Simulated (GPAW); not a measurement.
## Spin states calculation, with input and output: InHOF (part 1 of 2)

System: InHOF, multiplicity 2, SMILES [OH][In][F].
Method: vdW-DF2/real-space grid, UKS, scalar-relativistic datasets (GPAW 26.7.0).

The geometry comes from this level: GFN2-xTB.

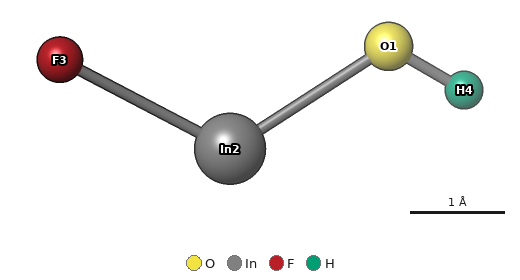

Fig. 1: The structure as given in the input (ball-and-stick view, seen at a tilt; atoms are numbered from 1 in the order of the input). Sticks mark near contacts.

## Input (fhino.py)
```python
from ase.io import read
from gpaw import GPAW

# Atomic positions
mol = read('fhino.sdf')
mol.center(vacuum=4.5)

energies = {}
for name, charge, unpaired in [('doublet', 0, 1), ('quartet', 0, 3)]:
    mol.set_initial_magnetic_moments([unpaired / len(mol)] * len(mol))
    calc = GPAW(mode='fd',
                h=0.2,
                xc={'name': 'vdW-DF2', 'backend': 'libvdwxc'},
                charge=charge,
                occupations={'name': 'fermi-dirac', 'width': 0.0, 'fixmagmom': unpaired > 0},
                maxiter=120,
                poissonsolver={'name': 'MomentCorrectionPoissonSolver', 'poissonsolver': 'fast', 'moment_corrections': 4},
                symmetry='off',
                txt='-')
    mol.calc = calc
    energies[name] = mol.get_potential_energy()
    print(f'{name:10} {energies[name]:12.5f} eV')

lowest = min(energies, key=energies.get)
for name, e in energies.items():
    print(f'{name:10} {e - energies[lowest]:8.3f} eV above the lowest')
```

## File fhino.sdf
```

     RDKit          3D

  4  3  0  0  0  0  0  0  0  0999 V2000
   -0.9633   -0.3592    0.6201 O   0  0  0  0  0  0  0  0  0  0  0  0
    0.6948   -0.1427   -0.5564 In  0  0  0  0  0  2  0  0  0  0  0  0
    1.6103    1.7350   -0.7759 F   0  0  0  0  0  0  0  0  0  0  0  0
   -1.3418   -1.2331    0.7122 H   0  0  0  0  0  0  0  0  0  0  0  0
  2  1  1  0
  3  2  1  0
  4  1  1  0
M  RAD  1   2   2
M  END
$$$$
```

Run as:
```bash
python3 fhino.py
```

## Log
```
__  _  _
 | _ |_)|_||  |
 |__||  | ||/\| - 26.7.0

units:  Angstrom and eV
cores:  1
OpenMP: False

Versions:
  Python: 3.12.14
  ASE:    3.29.0
  Numpy:  2.5.5
  Scipy:  1.18.1
  Libxc:  7.0.0

        _gpaw.cpython-312-aarch64-linux-gnu.so

Input parameters:
  mode=FD(),
  charge=0.0,
  h=0.2,
  maxiter=120,
  occupations=Occupations(name='fermi-dirac', width=0.0, fixmagmom=True),
  poissonsolver=PoissonSolver(name='MomentCorrectionPoissonSolver', poissonsolver='fast', moment_corrections=4),
  symmetry=Symmetry(point_group=False, time_reversal=False),
  xc=XC(name='vdW-DF2', backend='libvdwxc')

Diagonalizing LCAO Hamiltonian
Converting LCAO to fd mode
        .----------------------------.
       /|                            |
      / |                            |
     /  |                            |
    /   |                            |
   /    |                            |
  /     |                            |
 *      |                            |
 |      |                            |
 |      |                            |
 |      |      HO      F             |
 |      |           In               |
 |      |                            |
 |      .----------------------------.
 |     /                            /
 |    /                            /
 |   /                            /
 |  /                            /
 | /                            /
 |/                            /
 *----------------------------*

Atoms  # Å, Bohr magnetons
|   | symbol |        x |        y |        z |    initial magnetic moments |
|---|--------|----------|----------|----------|-----------------------------|
| 0 |      O | 4.878500 | 5.373900 | 5.896000 | ( 0.0000,  0.0000,  0.2500) |
| 1 |     In | 6.536600 | 5.590400 | 4.719500 | ( 0.0000,  0.0000,  0.2500) |
| 2 |      F | 7.452100 | 7.468100 | 4.500000 | ( 0.0000,  0.0000,  0.2500) |
| 3 |      H | 4.500000 | 4.500000 | 5.988100 | ( 0.0000,  0.0000,  0.2500) |

Unit cell  # Å
| periodic |         x |         y |         z |   lengths |    angles |
|----------|-----------|-----------|-----------|-----------|-----------|
|       no | 11.952100 |  0.000000 |  0.000000 | 11.952100 | 90.000000 |
|       no |  0.000000 | 11.968100 |  0.000000 | 11.968100 | 90.000000 |
|       no |  0.000000 |  0.000000 | 10.488100 | 10.488100 | 90.000000 |

Number of symmetries: 1
Symmetry operations  # r_c * U_cc + t_c -> r_c
|   | kind |            matrix            |
|---|------|------------------------------|
| 0 |  E   |  1, 0, 0,  0, 1, 0,  0, 0, 1 |

BZ-sampling:
  Number of BZ points: 1
  Number of IBZ points: 1

  Monkhorst-Pack size: [1, 1, 1]
  Monkhorst-Pack shift: [0, 0, 0]

K-points  # in reciprocal-cell coordinates
|   |                                coordinates |     weight |
|---|--------------------------------------------|------------|
| 0 | (  0.00000000,   0.00000000,   0.00000000) | 1.00000000 |

Uniform wave function grid shape: (np.int64(59), np.int64(59), np.int64(51))
Spin-components: 2 (collinear spins)
Bands:           18
Projectors:      19
Spin-degeneracy: 1
Datatype:        float64

  Storage: CPU
  Wave functions: 51_128_928 bytes (51_128_928 per core)

Parallelization:
  kpt:    1
  domain: 1
  band:   1

Density:
  Valence electrons: 27.0
  Components: 2
  Grid points: [60 60 52]
  Charge: 0.0  # |e|

Potential:
  Grid points: [60 60 52]

species:
  O:
    name:    Oxygen
    Z:       8.0
    valence: 6
    core:    2
    charge:  0.0  # [|e|]
    file:    O.PBE.gz
    compensation charges:
      type: gauss
      rc: 0.21  # [Å]
      lmax: 2
    cutoffs:
      filter: 1.17  # [Å]
      core: 0.83  # [Å]
    projectors
    | kind |    occ | energy [eV] | rcut [Å] |
    |------|--------|-------------|----------|
    |   2s |  2.000 |     -23.961 |    0.688 |
    |   2p |  4.000 |      -9.029 |    0.598 |
    |    s |        |       3.251 |    0.688 |
    |    p |        |      18.182 |    0.598 |
    |    d |        |       0.000 |    0.619 |

    Using partial waves for O as LCAO basis

  In:
    name:    Indium
    Z:       49.0
    valence: 13
    core:    36
    charge:  0.0  # [|e|]
    file:    In.PBE.gz
    compensation charges:
      type: gauss
      rc: 0.36  # [Å]
      lmax: 2
    cutoffs:
      filter: 2.09  # [Å]
      core: 2.48  # [Å]
    projectors
    | kind |    occ | energy [eV] | rcut [Å] |
    |------|--------|-------------|----------|
    |   5s |  2.000 |      -8.203 |    1.185 |
    |   5p |  1.000 |      -2.521 |    1.244 |
    |   4d | 10.000 |     -18.629 |    1.148 |
    |    s |        |      19.008 |    1.185 |
    |    p |        |      24.691 |    1.244 |
    |    d |        |       8.583 |    1.148 |

    Using partial waves for In as LCAO basis

  F:
    name:    Fluorine
    Z:       9.0
    valence: 7
    core:    2
    charge:  0.0  # [|e|]
    file:    F.PBE.gz
    compensation charges:
      type: gauss
      rc: 0.20  # [Å]
      lmax: 2
    cutoffs:
      filter: 1.14  # [Å]
      core: 0.74  # [Å]
    projectors
    | kind |    occ | energy [eV] | rcut [Å] |
    |------|--------|-------------|----------|
    |   2s |  2.000 |     -29.898 |    0.635 |
    |   2p |  5.000 |     -11.110 |    0.635 |
    |    s |        |      -2.687 |    0.635 |
    |    p |        |      16.102 |    0.635 |
    |    d |        |       0.000 |    0.635 |

    Using partial waves for F as LCAO basis

  H:
    name:    Hydrogen
    Z:       1.0
    valence: 1
    core:    0
    charge:  0.0  # [|e|]
    file:    H.PBE.gz
    compensation charges:
      type: gauss
      rc: 0.15  # [Å]
      lmax: 2
    cutoffs:
      filter: 0.85  # [Å]
      core: 0.53  # [Å]
    projectors
    | kind |    occ | energy [eV] | rcut [Å] |
    |------|--------|-------------|----------|
    |   1s |  1.000 |      -6.494 |    0.476 |
    |    s |        |      20.717 |    0.476 |
    |    p |        |       0.000 |    0.476 |

    Using partial waves for H as LCAO basis

Reference energy: -164742.842909  # eV

eigensolver:
  PPCG
  Converge bands: occupied
  niter=2

density mixing:
  MSR1-Mixer
  Pratt-step length: 0.05
  Maximum mixing coefficient: 0.75
  Old densities: 10
  SVD Regularization: 0.005
  Good broyden scale: 1.0
  Trust region scale: 1.0
  Backstep threshold: 4.0
  History deletion threshold: 6.0
  Fourier metric: weight=20.0, sigma=0.015

occupation numbers:
  Fixed magnetic moment: 1.000
  # Zero width

FastPoissonSolver using
    Stencil: 6*3+1=19 point O(h^6) finite-difference Laplacian
    FFT axes: []
    FST axes: [np.int64(2), np.int64(0), np.int64(1)]

    1 moment corrections:
      [center] range(0, 4)
xc functional:
  name: vdW-DF2 with libvdwxc
  Mode: serial
  Semilocal: GGA_X_RPW86+LDA_C_PW with 2 nearest neighbor stencil
  Local blocksize: 120 x 120 x 104
  PAW datasets: PBE
interpolation: tri-quintic # 5. degree polynomial

Initialization done in: 5.385 s

convergence criteria:
- Maximum [total energy] change in last 3 cyles: 0.0005 eV / valence electron
- Maximum integral of absolute [dens]ity change: 0.0001 electrons / valence electron
- Maximum integral of absolute [eigenst]ate change: 4e-08 eV^2 / valence electron
maximum number of iterations: 120

SCF iterations
|iter     |     time |      energy | eigst |  dens |  magmom |
|---------|----------|-------------|-------|-------|---------|
|iter:   1| 00:00:07 | -152.888781 | +0.59 |       |  +0.9865|
|iter:   2| 00:00:11 | -151.551253 | -0.35 | -0.74 |  +0.9872|
|iter:   3| 00:00:15 | -148.433788 | +0.34 | -0.78 |  +0.9932|
|iter:   4| 00:00:19 | -148.335790 | -0.27 | -1.18 |  +0.9953|
|iter:   5| 00:00:23 | -148.354629 | -1.00 | -1.40 |  +0.9981|
|iter:   6| 00:00:27 | -148.326598 | -1.32 | -1.66 |  +0.9997|
|iter:   7| 00:00:31 | -148.325822 | -2.12 | -2.17 |  +0.9998|
|iter:   8| 00:00:35 | -148.326545c| -2.99 | -2.50 |  +1.0000|
|iter:   9| 00:00:39 | -148.326608c| -3.58 | -3.03 |  +1.0000|
|iter:  10| 00:00:43 | -148.326629c| -4.29 | -3.52 |  +1.0000|
|iter:  11| 00:00:47 | -148.326631c| -4.86 | -3.85 |  +1.0000|
|iter:  12| 00:00:52 | -148.326631c| -5.61 | -4.32c|  +1.0000|
|iter:  13| 00:00:56 | -148.326631c| -6.23 | -4.84c|  +1.0000|
|iter:  14| 00:01:00 | -148.326631c| -6.85 | -5.12c|  +1.0000|
|iter:  15| 00:01:04 | -148.326631c| -7.42c| -5.58c|  +1.0000|

Converged in 15 steps
SCF loop duration: 58.155 s (3.877 s/step)
Energy contributions relative to reference atoms: (reference = -164742.842909)

Energy contributions:
  Kinetic:          38.840364
  Coulomb:         -39.025229
  Zero:              0.743530
  External:          0.000000
  Xc:             -148.885297
  Entropy:           0.000000
  Spinorbit:         0.000000
  ----------------------------
  Free energy:    -148.326631
  Extrapolated:   -148.326631

dipole moment: (-0.137645, -0.854224, -0.102377)  # |e|*Ang

Total magnetic moment: (0.000000, 0.000000, 1.000000)

Local magnetic moments
|        x |        y |         z |
|----------|----------|-----------|
| 0.000000 | 0.000000 |  0.176271 |  # O    0
| 0.000000 | 0.000000 |  0.189632 |  # In   1
| 0.000000 | 0.000000 |  0.125449 |  # F    2
| 0.000000 | 0.000000 | -0.001166 |  # H    3
```

Time and hardware: the GPAW run behind this (4 atoms in its input) took 2.3 min (wall time) on one thread of Arm Neoverse V2. The host was shared, so the time is rough.
